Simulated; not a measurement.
# CO: molecular dynamics (part 3 of 5)

The same run, continued: CO (disordered cell, 24 atoms in the cell); DFT PBE, scalar-relativistic, plane waves, PAW; cutoff 420 eV, 1×1×1 k-mesh, Fermi–Dirac smearing of 0.05 eV. The run did not end well. One setting was made poor on purpose. It belongs to a series of runs on one base structure; here: dynamics from the last frame of the run before. The run did not end well; see the last part.

Geometry of the input (Å; fractional positions):
```
8.8621  0.0000  0.0000
0.0000  8.8621  0.0000
0.0000  0.0000  8.8621
O  0.0915  0.3288  -0.1051
C  0.0047  0.4111  -0.0525
O  0.4796  0.2427  0.6164
C  0.4200  0.1398  0.5731
O  0.6869  0.2585  0.9423
C  0.7465  0.1794  0.8622
O  0.8131  0.7000  0.9276
C  0.7894  0.7263  1.0500
O  0.6250  0.1669  0.2708
C  0.6199  0.0486  0.3179
O  0.4891  0.5565  0.6128
C  0.5197  0.6760  0.5997
O  0.1408  0.1515  0.2621
C  0.0711  0.2001  0.3553
O  0.4412  0.4885  0.1578
C  0.3922  0.4384  0.0524
O  0.4089  0.7882  -0.0010
C  0.4399  0.8922  -0.0709
O  0.9191  0.4667  0.5724
C  0.8668  0.3711  0.4973
O  1.0893  0.9260  0.7118
C  1.0928  0.9075  0.8382
O  0.1212  0.7880  0.3155
C  0.2178  0.7157  0.3598
```

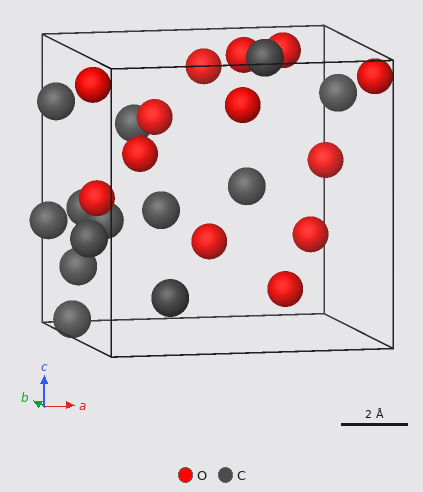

*The geometry at step 29 of the log (spheres-only view of the cell of the calculation, seen slightly off an axis).*

Trajectory as extended XYZ, continued:
```
24
Lattice="8.8621 0.0000 0.0000 0.0000 8.8621 0.0000 0.0000 0.0000 8.8621" Properties=species:S:1:pos:R:3:forces:R:3 step=13 time_fs=78.0 energy=-9683.11805 temperature=4146211.8
O     2.5477    0.5421   -3.5244    0.8322  -0.3928   0.9876
C    -1.8389    6.1363   -1.0959   -0.2805  -1.3148  -2.1051
O     6.6414    7.2472    5.8098    1.2776  -0.4566  -0.2266
C     3.4047   -3.2392    5.0743    1.0448  -1.5077  -1.2983
O     2.2438    1.9729    0.9457    8.7260   4.3862  -0.6763
C   -51.1597   13.5310 -112.9977    4.4262  -1.0904   1.7330
O     7.4820    6.3211    8.7889    0.0410   0.2949  -0.1822
C     7.6849    8.4514   12.2645   -0.5872  -3.0416   1.6958
O     6.0607    8.1199   10.4050    0.7756  -0.2538   1.9191
C     6.5138   -4.1236    6.0129    1.6162   1.6999   0.6480
O    -0.6099    1.6494    4.1111    3.5520  -5.2804 -41.9338
C     6.4616   10.8410    5.3245    0.7803   0.5649   1.2468
O     2.6639    0.2819   -0.6848    7.3941  -1.4597  -5.4754
C    -0.5078   -0.8148    4.5914   -1.2533  -0.0952   0.3876
O     3.2170    4.4302    2.7652   -3.4159   0.8379  -0.8465
C     3.8660    2.7034    0.7530   -8.6963  -3.9770   0.9230
O     2.6048    7.1250    0.6496   -3.8634  -9.5013 -21.7993
C     4.0954    8.8563   -1.6167   -8.1478   1.7251   3.4451
O     9.2482    4.7610    5.6597   -1.0799  -0.3183  -0.0548
C     8.2387    1.8165    5.0485   -3.3785   7.7487  41.3877
O    56.0330   -1.4074   90.4000  133.7534 -257.8039  26.3430
C    11.4144    8.0811   10.6206  -129.9208 266.8870  -3.8812
O    -1.9998    7.6411    2.9676   -1.2407   0.4323  -3.0632
C     4.3496    4.1392    3.5247   -2.3551   1.9165   0.8258
24
Lattice="8.8621 0.0000 0.0000 0.0000 8.8621 0.0000 0.0000 0.0000 8.8621" Properties=species:S:1:pos:R:3:forces:R:3 step=16 time_fs=96.0 energy=-9332.07593 temperature=18737004.8
O    -0.1210   -2.0382   -4.0260    6.7571  -3.2376  41.8001
C    -1.8467    5.9941   -1.0120   -0.3186 -11.3275  -9.0900
O     6.8209    8.1298    5.5646   -1.9319  -0.7202  -4.4627
C     3.5488   -4.1369    4.8703   -3.5359  -1.8847  -6.4570
O     2.5955    2.3728   -0.5484   -0.6915  -0.0791   5.5432
C   -73.2814   18.3721 -156.3711  -51.3209 1713.4659 -1759.7764
O     7.0967    6.8272    8.5044    0.7082   9.5279   7.5830
C     7.9176    9.0759   12.0536   18.8321  -2.4020  -6.9632
O     6.4839    9.2682   12.2571   26.7888 -1705.6869 1765.3097
C     6.9246   -4.1597    7.0471    1.6989   0.9400   0.2112
O    -1.3816    0.8237    1.9359    4.7649  -1.2275   1.0295
C     6.1892   11.3801    5.7315   -3.0795  -1.0344  -0.5817
O     2.3234   -0.4901   -1.7378    0.2751   0.3898   0.2938
C    -0.2605   -1.9660    3.9007   -5.3605   3.1369 -42.3634
O     2.4140    4.3457    3.5231    5.6728   1.1470   4.7421
C     2.5724    2.2553    0.7285   -0.3235  -2.8411  -3.1904
O     1.2651    5.1559    1.1700   -0.0491  -0.5152  -0.0681
C     4.9564   10.8008   -3.1989    3.0224   1.0208   0.6694
O     9.0771    4.5867    5.6116   -1.6470  -0.3801   1.6380
C     8.9181    2.2677    8.3082    0.9485   0.6556   0.0013
O    84.6035  -16.8008  123.4322   -0.4403   0.2935  -0.9015
C     2.5098   27.8169   10.6964    0.3625   3.2756  -2.6803
O    -2.4970    7.6652    3.9837    1.2106  -2.6199   5.5963
C     4.8201    4.0463    2.8597   -2.3432   0.1033   2.1173
24
Lattice="8.8621 0.0000 0.0000 0.0000 8.8621 0.0000 0.0000 0.0000 8.8621" Properties=species:S:1:pos:R:3:forces:R:3 step=19 time_fs=114.0 energy=-9586.28751 temperature=31416186.5
O    -3.2650   -4.8306   -2.0509    5.0743   2.0842   2.2890
C    -1.8176    6.0802   -0.7646   17.7405 -67.8423 -14.9743
O     6.7490    8.7597    4.9428    1.0723  -3.7153   0.6161
C     2.8909   -4.9714    3.9247    4.9771  -5.1086  -7.1216
O     2.7852    2.6033   -0.6277   -5.7420  -4.1087   1.6148
C   -95.6310  146.7840 -313.9851  -139.3280 339.2918   3.3776
O     6.8381    6.9377    8.2412  -14.1528  74.8420   8.7161
C     9.2666    9.5494   10.9902   -2.4889   0.7101  -1.5708
O     8.1812  -83.2660  110.2901   -0.9856  -0.1171  -1.9825
C     7.3279   -4.3158    7.3859   -5.0450   0.0673  -0.0045
O    -1.2936    0.3101    0.6340    2.4741  -0.9559   3.4582
C     9.4725   12.6201    9.1891    6.6228   5.1917 -20.6004
O     2.3175   -1.0756   -2.5248   -0.1228  -0.3904  -0.2190
C    -1.5796   -1.7208    2.0981    0.5266   0.5107  -0.0320
O     1.5028    4.5136    4.4887  -86.3037 -81.7526 -123.7337
C     1.4012    1.8472   -0.5095    6.0909   4.6930   0.3196
O     0.3236    3.5764    1.4645  -97.5893 242.0909 -80.8201
C     2.4098   11.5274   -7.4661   -1.1357   0.2498  -3.0166
O    11.1114    4.4801    5.2504  220.5764 -252.0527 127.3565
C     9.4132    2.9552   10.5697   90.9610 -249.6635 102.9788
O   105.9109  -26.6259  146.3759   -4.1919  -0.6172   0.2865
C    -2.5559   40.7402    8.9132   -3.5455  -9.5150   4.7557
O    -2.9338    7.4032    5.4018    3.4391   4.4731  -1.6542
C     6.2941    3.8556    2.3913    1.0762   1.6348  -0.0393
24
Lattice="8.8621 0.0000 0.0000 0.0000 8.8621 0.0000 0.0000 0.0000 8.8621" Properties=species:S:1:pos:R:3:forces:R:3 step=23 time_fs=138.0 energy=-9464.98058 temperature=29945969.8
O    -4.4970   -5.1515    0.2001   -0.2621  -0.0930   0.2977
C    19.5120  -10.5876   34.2170    1.2683  -0.5238   0.2128
O     6.8283    9.0816    4.3452    0.0462  -0.4434   0.2917
C     2.6325   -6.6621    2.4664   -0.7562   1.7641  -0.6007
O     1.9035    2.1835   -0.5202  -29.4738  39.9677   1.6352
C  -133.6364  296.6816 -451.8859    3.0201  -0.7964   1.1959
O    -6.3782   19.1156   -0.4759   30.9052 -38.7667   1.0213
C     9.4150    9.8107    9.7713   17.8725   4.6271  10.5567
O    10.0217 -164.3178  196.4475   -1.6828  -0.7992  -1.2917
C   -12.3421    7.4712  -26.5173   -0.4577  -1.1325  -1.8908
O    -0.6330    0.6169    0.2558  -436.1342 -717.2340 1144.4146
C    15.2076   14.6650   11.9425   -2.2143  -0.7622   0.4672
O     2.3185   -1.5249   -3.3061   -0.6386  -3.2043   7.5700
C    -4.1028   -2.2351   -0.8104    1.0963   2.3771  -0.5643
O    -4.9412   -1.1873   -3.3596    3.7941   0.4774   1.0865
C     2.0788   -1.1569   -4.3188   -1.7593   2.6919  -7.6548
O     3.0464   10.9362    5.6961   -1.5461   0.0931   0.4481
C     1.4721   10.0083  -10.3664    3.0804   0.1075  -4.1543
O    30.6268  -13.1153   12.5396    1.7783   0.6623  -0.7110
C    26.0822  -52.3384   17.6284  414.9185 714.6249 -1150.9979
O   124.4511  -35.0991  166.7539    3.1924 -15.6777   5.1677
C    -8.3336   47.7469    6.3673   -0.1788  -2.1135   0.5035
O    -3.1053    7.6874    6.5862   -2.6061  -1.2945   1.4623
C     0.0959   36.7641    6.6993   -3.2623  15.4481  -8.4657
24
Lattice="8.8621 0.0000 0.0000 0.0000 8.8621 0.0000 0.0000 0.0000 8.8621" Properties=species:S:1:pos:R:3:forces:R:3 step=26 time_fs=156.0 energy=-9658.38854 temperature=37785949.3
O    -4.3518   -5.0918    2.9840   -0.9637  -5.2659  -1.2467
C    34.1966  -20.9147   59.6790   -0.2890  -0.0829   1.0358
O     6.9494    9.2455    4.0829  -22.4706  23.5273  25.9735
C     2.3924   -8.4334    2.5916   -2.8643   2.5764  -4.4083
O    -0.4787    3.9739   -0.4411    0.4653   0.3209  -0.7237
C  -152.0563  372.0495 -519.3731   22.1065 -23.2930 -26.0590
O     2.4051  -12.7563    7.5983   -6.1012   5.0393   1.1208
C    10.3330   10.1271    9.9546   -0.8164  -5.0652   1.8107
O    11.1358 -204.1528  238.5683   -2.4059   2.1791  -0.4077
C   -26.4169   17.9105  -53.0265    5.2681   2.2618   1.7202
O     4.7264  -32.9475   64.7083   -0.8023   5.1538   1.3951
C    17.8305   15.5075   13.3948  239.9447 111.2824 212.1577
O    13.6325   -5.0095  -28.6185    0.3673   1.0051  -0.4974
C    -5.2587   -2.5215   -3.5052    0.2160   0.0590   1.7560
O    -6.6598   -4.6772   -5.7689    0.7898  -0.1988   0.0171
C     1.2043   -3.1500   -9.7119    6.4503  -5.4321  -2.2579
O     6.6157   13.0151    9.9145    4.9689  -7.2909   2.3427
C     2.0390    9.4143  -11.1755    0.8855  -8.1671  -1.9445
O    28.7184  -18.2675   41.2209   -0.1817   6.1746   3.3160
C    70.5594  -91.0442  -66.7552  -239.8348 -111.7677 -212.0680
O   133.6749  -40.0389  177.0595   -1.0944   0.6699   0.5938
C   -72.2270   91.4760  -16.2808   -2.8005   7.0069   0.8425
O    -3.5716    7.8670    7.3651   -0.0094  -1.0944  -1.0093
C    -9.0639  117.7669   11.8774   -0.8283   0.4014  -3.4596
24
Lattice="8.8621 0.0000 0.0000 0.0000 8.8621 0.0000 0.0000 0.0000 8.8621" Properties=species:S:1:pos:R:3:forces:R:3 step=29 time_fs=174.0 energy=-9715.49652 temperature=20323231.7
O    -4.3029   -7.1107    7.4033    4.7484   0.4186   9.5609
C    44.3828  -28.0831   77.8679   -0.2828   0.3420  -0.8465
O    10.8837    4.5554    5.6364   -0.7974   0.8955  -2.1332
C     0.9206   -9.7483    1.7966    0.0909   5.4588  -5.7470
O    -2.2394    5.0098   -0.2274   -6.5432  -1.8265  -0.3283
C  -163.1203  427.1466 -567.1992   -3.9620   0.2293  -8.3750
O    15.0844  -50.0914   19.2609   -0.7612  -0.5278  -1.3361
C    10.8721    9.5114   10.5424   -3.3741  -4.0503  -1.0410
O    17.6729 -237.1250  265.1154    0.1494  -0.5470   0.3707
C   -43.5076   34.8677  -70.7581    1.0246  -0.6696   4.3787
O    16.4620  -47.7177  100.3731    0.8709  -1.3772   0.6175
C    36.7984   24.0552   29.9868   15.1086 -27.3622  -3.5576
O    40.7531  -13.0553  -88.9113    6.7776   1.8438   0.4553
C    -5.8069   -2.7821   -5.1710    1.5633  -4.1811  -2.4551
O    -4.6114  -12.9433    2.8542   -2.8084   4.4110   2.7321
C     0.2900   -4.8295  -14.5777   -1.0459   4.8711   2.5969
O     9.6563   13.9455   13.1107   -0.2985  -2.3742  -2.3925
C     2.7342    8.2422  -11.6150    2.4444 -10.6918   3.0213
O     8.4970  -19.3990  102.4226   -0.1563   1.4135   2.2200
C    80.7373 -125.6143 -138.1121   -1.7889  19.5036  10.0471
O   135.9782  -37.4441  183.7055   -2.4244  10.8364  -2.5432
C  -141.8700  140.6541  -41.0365   -9.3146   5.0328  -3.7221
O    -4.0471    7.8002    7.8558   -0.0588   0.0130  -0.1627
C   -11.8458  174.9835   13.1407    0.8385  -1.6615  -1.3602
24
Lattice="8.8621 0.0000 0.0000 0.0000 8.8621 0.0000 0.0000 0.0000 8.8621" Properties=species:S:1:pos:R:3:forces:R:3 step=32 time_fs=192.0 energy=-9685.86085 temperature=11757427.8
O    -4.1316   -8.4110   11.0985    1.8497   4.4455  -3.4135
C    37.2476  -53.6729   74.7417    0.7389  -0.8422   0.1126
O    22.1399   -8.9660    7.5438    0.3718  -3.2067   1.2281
C    -0.3862   -9.9308    0.5865   -0.1410   0.4465  -1.0593
O    -3.9560    5.7377   -0.0171    0.6728   0.0065   0.8773
C  -170.9474  467.2731 -600.8399    2.4327   5.9371   1.8823
O    23.7688  -76.1053   27.3857    6.5827   3.2752  -1.8278
C     7.5250    4.3271    9.4528   -8.2848  -2.0143   1.5829
O    34.5557 -263.4230  282.3580   -2.3647 -28.4006 -42.0629
C   -68.0264   58.6863  -76.2415    0.4158   1.1425   1.5819
O    23.0516  -55.3113  120.9684   -1.2551   3.9699   0.5294
C    54.0498   31.9200   42.3764    0.1938   0.7486   0.1921
O    59.9901  -18.6493 -131.0255   -1.0918  -7.1981  -2.1553
C    -6.0206    1.5034   18.3204    1.1897  -0.3270   0.5443
O    -2.3176  -20.7556   12.8385   -0.6434   0.4654  -1.8058
C    -0.1143   -5.8691  -18.1104  126.7638   2.4294   6.5475
O    11.8579   14.4538   15.5790    3.0617   1.1178  -1.6653
C     3.8688    5.7842  -11.8345   -3.4342  -0.6605  -0.3781
O     5.0894   -9.5008  138.6670    0.1034  -4.2522   0.0137
C    87.6600 -147.6665 -186.5140  -122.5236  25.9860  35.2740
O   129.4969  -24.9842  187.4841   -3.7748  -4.3825   2.8889
C  -194.5454  167.8716  -63.6747   -0.6985  -1.4736   2.1416
O    -4.2445    7.7208    8.2712    0.0698   3.0614  -0.7337
C   -13.8737  214.9005   14.1470   -0.2347  -0.2742  -0.2953
24
Lattice="8.8621 0.0000 0.0000 0.0000 8.8621 0.0000 0.0000 0.0000 8.8621" Properties=species:S:1:pos:R:3:forces:R:3 step=35 time_fs=210.0 energy=-9708.31328 temperature=5717064.1
O    -4.0712   -9.3489   13.0877   -7.8513  -4.3799  -2.6142
C    26.5259  -80.2294   65.8154    3.3544   5.9943   2.1961
O    30.0937  -18.6830    9.0374   -6.5399   3.5209  -0.6075
C    -1.5688  -10.0190   -0.2215    3.8649   1.8290   1.2891
O    -5.3870    6.4893    0.8551   -4.1725  -6.2522   4.9925
C  -176.0799  495.8418 -623.6947   -1.6212   0.9932  -3.1515
O    30.0489  -94.1507   32.7565   43.2901  -5.5597  -6.1421
C    -0.8723   -6.4593    6.1563  -38.7531   1.1556 -20.7340
O    51.0991 -274.0273  298.4656    1.1754   3.4766  -0.2176
C   -85.0275   75.4718  -79.9077   -0.3732   0.3177  -3.2853
O    27.7102  -60.1791  135.3655   -0.8300  -1.4802   1.8683
C    71.2657   43.8134   53.3794   -4.2297  -0.5523  -0.2012
O    73.3339  -23.2154 -160.5229    0.4007   3.1198   2.3813
C    -6.1019    7.8925   45.8556    0.5225  -0.8134   0.8980
O    -1.0154  -26.0653   19.5824   -0.5890   1.8323  -0.5441
C     8.8504   -6.5798  -19.9348   37.5401  -4.1007  20.4010
O    13.6518   14.7673   16.7093   -3.0117  -4.2309   1.5772
C     5.0866    2.7976  -12.9276    1.1728  -0.8954   0.1059
O     7.0007    2.3647  161.5750    1.2698  -3.2118  -0.2796
C    83.0943 -160.8352 -217.7781    7.2096   4.7637   2.0289
O   124.6238  -16.7586  190.1105   -0.8945  -5.0635  -1.3728
C  -237.1079  174.2337  -87.6184    4.8424   1.7306  -0.9972
O    -4.5032    8.3498    8.4188    5.7168   3.2209  -2.8240
C   -15.2094  242.7335   15.0729  -41.4932   4.5856   5.2331
24
Lattice="8.8621 0.0000 0.0000 0.0000 8.8621 0.0000 0.0000 0.0000 8.8621" Properties=species:S:1:pos:R:3:forces:R:3 step=39 time_fs=234.0 energy=-9701.24736 temperature=16520875.8
O   -27.5823  -86.6548   -5.8426    2.0040   5.1850   2.8075
C    17.3856 -102.6919   57.1194   -1.9562  -5.0396  -3.3959
O    39.0170  -31.0569   14.3521   -1.0239  -8.2245  -2.2445
C    -2.1173   -9.9075   -0.9161    1.6125  -7.7378 -67.8927
O    14.0946    1.6609   13.4421   -4.4949   3.3971  -4.5550
C  -181.2759  520.8303 -643.3835    0.6436   1.3517  -0.7723
O    39.1001 -110.2813   38.2378   -0.3763   2.2976  -0.3365
C    19.3468   85.4486   28.6426    2.2274  -0.8345   0.7486
O    44.4599 -277.3859  302.5369   -3.7467  -3.1140   2.2795
C  -100.4297   89.8444  -83.3183    4.7581  -2.9483   4.5925
O    31.9209  -63.9155  148.0932   19.4408 -117.1568  61.6734
C    86.2751   53.6663   63.1564   -3.1509  -0.1629   0.1909
O    85.0037  -27.5102 -185.6687   -5.3579   1.9876   3.7100
C    -5.8340   13.5680   70.1686   -0.1254  -0.1215   0.5372
O    -0.5103  -29.8359   25.2839   -4.5132  -0.3694   0.1667
C    19.8790   -7.8113  -19.5550    1.4487   0.0589   1.1479
O    15.2527   14.3534   16.5340    4.8528   0.4629  -0.4389
C     6.0153   -0.2064  -14.2961   -1.0205  -2.8987  -1.5813
O     6.7531   16.7807  177.2213    7.9200   5.0295  64.8269
C    79.1210 -171.8236 -246.2994    3.0664   2.9283  -2.2808
O   120.4144  -10.0148  192.0232  -20.4530 116.2263 -62.3690
C  -278.0185  222.4786 -133.4939   -5.3603  -1.5654   2.6312
O    -4.8944    9.3470    8.6064    3.3172   2.5378  -2.1697
C   -14.3111  224.7433   40.5704    0.2875   8.7106   2.7243
24
Lattice="8.8621 0.0000 0.0000 0.0000 8.8621 0.0000 0.0000 0.0000 8.8621" Properties=species:S:1:pos:R:3:forces:R:3 step=42 time_fs=252.0 energy=-9660.04991 temperature=8131089.7
O   -43.5215 -140.3722  -18.9868   -0.7229  -0.3335   3.2134
C    12.8327 -113.9605   51.8791    4.0358   1.4696 -27.0664
O    47.6694  -45.2448   25.5082   -2.0444  -2.3807  -1.1039
C    -2.4506  -10.6936   -6.3163  159.0563 239.5494 -108.8326
O    27.6622   -0.8712   21.1734   -8.2165  -6.4242  -2.4173
C  -183.8368  532.7765 -653.0727   -0.6543   0.5773  -1.1427
O    44.7802 -117.5595   42.7763    0.3089  -3.5118   8.2180
C    35.7405  151.7368   45.3757    1.5526   1.4101  -2.4138
O    36.5575 -277.9758  302.4307   -0.3635  -1.6851   0.6665
C  -107.3916   96.3791  -84.4764    0.6561   0.4339  -0.6346
O    35.1644  -72.0151  157.6785   -9.0061   5.9463  -3.1324
C    93.4764   58.5607   68.1681    0.6414   0.0292   0.0463
O    89.9528  -29.6312 -197.2752    3.7079  -9.2157 -10.7598
C    -5.5838   16.4351   82.3854   -0.1881  -2.1310  -0.2217
O    -0.5512  -31.5188   27.9542    1.7373   1.1094  -0.4966
C    25.2844  -10.5306  -19.9864    0.4301   3.4924  -0.5569
O    16.3711   13.8922   16.6063   -1.0125  -4.9884  -5.1171
C     6.0792   -2.3384  -14.9416  -158.9759 -239.7938 110.1210
O     3.0815   31.7304  179.8843   -0.5187   2.8730  -0.4779
C    73.7778 -175.0548 -263.5393   -1.1566  -2.0698   0.6053
O   117.1207   -0.0689  189.7444    7.7275   6.8713   2.4326
C  -299.4760  272.3135 -169.8421    6.9068   5.1172   6.7162
O    -5.0418   10.0411    8.5475   -3.8598  -1.2445  27.2430
C   -10.3157  189.7903   68.3980   -0.0413   4.8994   5.1115
```

Cost: the PBE dynamics run behind this (24 atoms in its input) was stopped at its time limit after 41 min of wall time on one thread of Arm Neoverse V1, with a peak memory of 0.56 GiB. The command was `dft run input.yaml --threads 1 --pin off --max-ram 3072MiB --backend cpu --events-out ev --progress --plain --runs-dir out`. The host was shared, and the program was a development build.
